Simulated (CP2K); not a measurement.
# Near-edge X-ray absorption of cyclopentanone by TDDFT, part 2 of 2

Wanted: line positions and strengths at the O K edge of cyclopentanone.

CP2K 2026.2; core excitations of cyclopentanone by linear-response TDDFT with core-valence separation.

So far. Step 2 (Geometry): The optimisation converged. Bond lengths (Å): O1–C2 1.220, C2–C3 1.531, C2–C6 1.531, C3–C4 1.536, C4–C5 1.546, C5–C6 1.535, C–H 1.097 to 1.103. Step 4 (GW2X correction, O K edge): Against PBEh(45%) in aug-cc-pVDZ, the leading line moves by +4.89 eV, to 531.52 eV.

### 5. Another basis, O K edge

Level of this step: core excitations by linear-response TDDFT with core-valence separation, all-electron GAPW, PBEh(45%) (CP2K).

Changed: basis from aug-cc-pVDZ to 6-311G**.

The input, run.inp:

```
&GLOBAL
  PROJECT mol
  RUN_TYPE ENERGY
  PRINT_LEVEL LOW
  PREFERRED_DIAG_LIBRARY SCALAPACK
&END GLOBAL
&FORCE_EVAL
  &DFT
    BASIS_SET_FILE_NAME EMSL_BASIS_SETS
    POTENTIAL_FILE_NAME POTENTIAL
    AUTO_BASIS RI_XAS MEDIUM
    CHARGE 0
    &MGRID
      CUTOFF 300
      REL_CUTOFF 50
      NGRIDS 5
    &END MGRID
    &QS
      METHOD GAPW
    &END QS
    &POISSON
      PERIODIC NONE
      PSOLVER WAVELET
    &END POISSON
    &SCF
      SCF_GUESS ATOMIC
      EPS_SCF 1.0E-07
      MAX_SCF 60
    &END SCF
    &XC
      &XC_FUNCTIONAL
        &HYB_GGA_XC_PBEH
          _BETA 0.45
        &END HYB_GGA_XC_PBEH
      &END XC_FUNCTIONAL
      &HF
        FRACTION 0.45
        &MEMORY
          MAX_MEMORY 6000
        &END MEMORY
      &END HF
    &END XC
    &XAS_TDP
      &DONOR_STATES
        DEFINE_EXCITED BY_INDEX
        ATOM_LIST 1
        STATE_TYPES 1s
        N_SEARCH 6
        LOCALIZE
      &END DONOR_STATES
      TAMM_DANCOFF T
      N_EXCITED 30
      GRID O 150 200
      &KERNEL
        RI_REGION 3
        &XC_FUNCTIONAL
          &HYB_GGA_XC_PBEH
            _BETA 0.45
          &END HYB_GGA_XC_PBEH
        &END XC_FUNCTIONAL
        &EXACT_EXCHANGE
          FRACTION 0.45
        &END EXACT_EXCHANGE
      &END KERNEL
    &END XAS_TDP
    &LOCALIZE
    &END LOCALIZE
  &END DFT
  &SUBSYS
    &CELL
      ABC 13 13 13
      PERIODIC NONE
    &END CELL
    &TOPOLOGY
      &CENTER_COORDINATES
      &END CENTER_COORDINATES
    &END TOPOLOGY
    &COORD
      O     1.104271    2.293343   -0.405171
      C     0.580792    1.207612   -0.214615
      C     1.318711   -0.122635   -0.041061
      C     0.223660   -1.195747   -0.126074
      C    -1.035717   -0.488974    0.426733
      C    -0.923545    0.945551   -0.108573
      H     2.135938   -0.215701   -0.766813
      H     1.783004   -0.104318    0.959603
      H     0.470036   -2.111735    0.425114
      H     0.059602   -1.481999   -1.175990
      H    -1.002906   -0.480826    1.527024
      H    -1.965665   -0.991629    0.133601
      H    -1.336234    1.026525   -1.128323
      H    -1.411949    1.720533    0.494547
    &END COORD
    &KIND O
      BASIS_SET 6-311G**
      POTENTIAL ALL
    &END KIND
    &KIND C
      BASIS_SET 6-311G**
      POTENTIAL ALL
    &END KIND
    &KIND H
      BASIS_SET 6-311G**
      POTENTIAL ALL
    &END KIND
  &END SUBSYS
&END FORCE_EVAL
```

The run is started by

```console
> OMP_NUM_THREADS=2 cp2k.psmp -i run.inp -o run.out
```

Numbers of over 12 decimals in the logs are rounded to 6 here.

Log:

```text
 [... SCF ...]
 Total energy:                                              -270.351224
 [...]
  # Start of calculations for donor state of type 1s for atom   1 of kind O
    The following localized MO(s) have been associated with the donor state(s)
    based on the overlap with the components of a minimal STO basis:
                                             Spin   MO index     overlap(sum)
                                                1          1          0.99909
    The next best overlap for spin 1 is 0.00000 for MO with index    1
    Mulliken population analysis retricted to the associated MO(s) yields:
                                                  Spin  MO index     charge
                                                     1         1      1.000
    Calculations done:
    First singlet XAS excitation energy (eV):                525.961171
  !===========================================================================!
  !     End of TDDFPT driven X-rays absorption spectroscopy calculations      !
  !===========================================================================!
 ENERGY| Total FORCE_EVAL ( QS ) energy [hartree]           -270.351224
```

Wall time 53 s (2 threads of Arm Neoverse V1, shared host); peak memory 1.4 GiB.

Against PBEh(45%) in aug-cc-pVDZ, the leading line moves by -0.67 eV, to 525.96 eV; the strength of O1's goes from 0.0428 to 0.0451. The next line of O1 over the strength cut lies 7.19 eV higher, against 7.32.

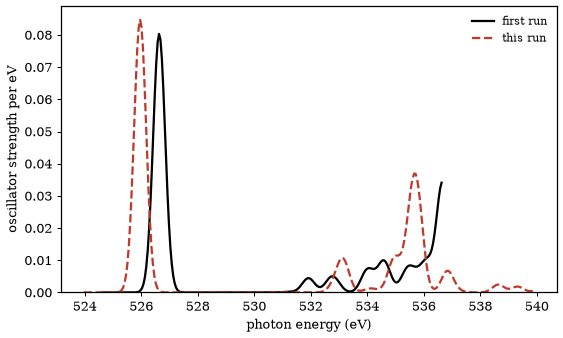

This run beside the first.

### 6. A changed run, O K edge

In this try the input is made faulty on purpose, to show what that does.

The input, run.inp:

```
&GLOBAL
  PROJECT mol
  RUN_TYPE ENERGY
  PRINT_LEVEL LOW
  PREFERRED_DIAG_LIBRARY SCALAPACK
&END GLOBAL
&FORCE_EVAL
  &DFT
    BASIS_SET_FILE_NAME EMSL_BASIS_SETS
    POTENTIAL_FILE_NAME POTENTIAL
    AUTO_BASIS RI_XAS MEDIUM
    CHARGE 0
    &MGRID
      CUTOFF 300
      REL_CUTOFF 50
      NGRIDS 5
    &END MGRID
    &QS
      METHOD GAPW
    &END QS
    &POISSON
      PERIODIC NONE
      PSOLVER WAVELET
    &END POISSON
    &SCF
      SCF_GUESS ATOMIC
      EPS_SCF 1.0E-07
      MAX_SCF 60
    &END SCF
    &XC
      &XC_FUNCTIONAL
        &HYB_GGA_XC_PBEH
          _BETA 0.45
        &END HYB_GGA_XC_PBEH
      &END XC_FUNCTIONAL
      &HF
        FRACTION 0.45
        &MEMORY
          MAX_MEMORY 6000
        &END MEMORY
      &END HF
    &END XC
    &XAS_TDP
      &DONOR_STATES
        DEFINE_EXCITED BY_INDEX
        ATOM_LIST 1
        STATE_TYPES 1s
        N_SEARCH 6
        LOCALIZE
      &END DONOR_STATES
      TAMM_DANCOFF T
      N_EXCITED 30
      GRID O 150 200
      &KERNEL
        RI_REGION 3
        &XC_FUNCTIONAL
          &HYB_GGA_XC_PBEH
            _BETA 0.45
          &END HYB_GGA_XC_PBEH
        &END XC_FUNCTIONAL
        &EXACT_EXCHANGE
          FRACTION 0.45
        &END EXACT_EXCHANGE
      &END KERNEL
    &END XAS_TDP
    &LOCALIZE
    &END LOCALIZE
  &END DFT
  &SUBSYS
    &CELL
      ABC 13 13 13
      PERIODIC NONE
    &END CELL
    &TOPOLOGY
      &CENTER_COORDINATES
      &END CENTER_COORDINATES
    &END TOPOLOGY
    &COORD
      O     1.104271    2.293343   -0.405171
      C     0.580792    1.207612   -0.214615
      C     1.318711   -0.122635   -0.041061
      C     0.223660   -1.195747   -0.126074
      C    -1.035717   -0.488974    0.426733
      C    -0.923545    0.945551   -0.108573
      H     2.135938   -0.215701   -0.766813
      H     1.783004   -0.104318    0.959603
      H     0.470036   -2.111735    0.425114
      H     0.059602   -1.481999   -1.175990
      H    -1.002906   -0.480826    1.527024
      H    -1.965665   -0.991629    0.133601
      H    -1.336234    1.026525   -1.128323
      H    -1.411949    1.720533    0.494547
    &END COORD
    &KIND O
      BASIS_SET 3-21G*
      POTENTIAL ALL
    &END KIND
    &KIND C
      BASIS_SET 3-21G*
      POTENTIAL ALL
    &END KIND
    &KIND H
      BASIS_SET 3-21G*
      POTENTIAL ALL
    &END KIND
  &END SUBSYS
&END FORCE_EVAL
```

Log:

```text
 [... SCF ...]
 Total energy:                                              -268.810094
 [...]
  # Start of calculations for donor state of type 1s for atom   1 of kind O
    The following localized MO(s) have been associated with the donor state(s)
    based on the overlap with the components of a minimal STO basis:
                                             Spin   MO index     overlap(sum)
                                                1          1          0.99496
    The next best overlap for spin 1 is 0.00000 for MO with index    1
    Mulliken population analysis retricted to the associated MO(s) yields:
                                                  Spin  MO index     charge
                                                     1         1      0.996
    Calculations done:
    First singlet XAS excitation energy (eV):                523.698060
  !===========================================================================!
  !     End of TDDFPT driven X-rays absorption spectroscopy calculations      !
  !===========================================================================!
 ENERGY| Total FORCE_EVAL ( QS ) energy [hartree]           -268.810094
```

It took 36 s on 2 threads; peak memory 1.2 GiB; 54 s of CPU time.

The input has a fault: the basis is far too small. Against PBEh(45%) in aug-cc-pVDZ, the leading line moves by -2.93 eV, to 523.70 eV; the strength of O1's goes from 0.0428 to 0.0448. The next line of O1 over the strength cut lies 8.93 eV higher, against 7.32.

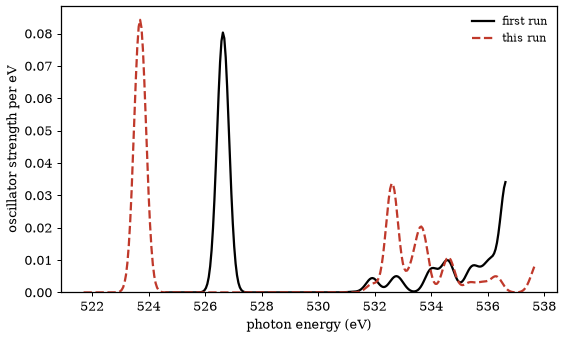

This run beside the first.

### 7. The O K edge level by level

```
           level  exact exchange (%)  O1 (eV)
       PBEh(45%)                  45   526.63
PBEh(45%) + GW2X                  45   531.52
```

Leading lines.

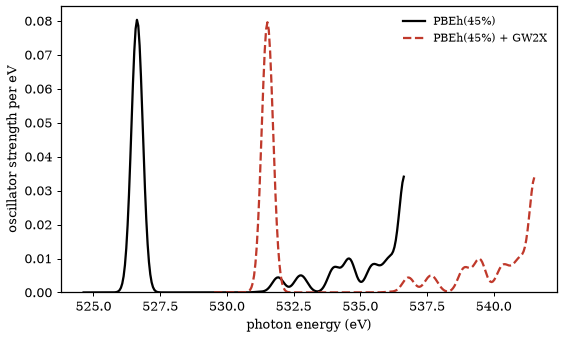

The spectrum at each level.

### 8. Results

```json
{
 "O 1s ionisation energy, PBEh(45%) + GW2X": "O1 537.60 eV",
 "O K edge, leading lines, PBEh(45%) + GW2X": "O1 531.52 eV"
}
```

In words: Lines are vertical, at one geometry, with no vibrational structure. GW2X ionisation energies and lines can be off by 1 to 2 eV either way, and a good line position may hide errors that cancel. These values hold no scalar relativity, about 0.4 eV for O 1s. Rydberg lines, and the discretised continuum above threshold, depend on the basis and the box.

[Banner, clock and machine lines of the logs are left out without a mark of their own.]

[Logs are printed without paths, hosts, clocks, repeated set-up lines and the standing remarks that a program may print on its own settings, such as how far it seeks lower states.]

[Hosts, paths, dates, database ids (printed as entryN), source tags and the programs' standing remarks are cut or masked in the printed files.]
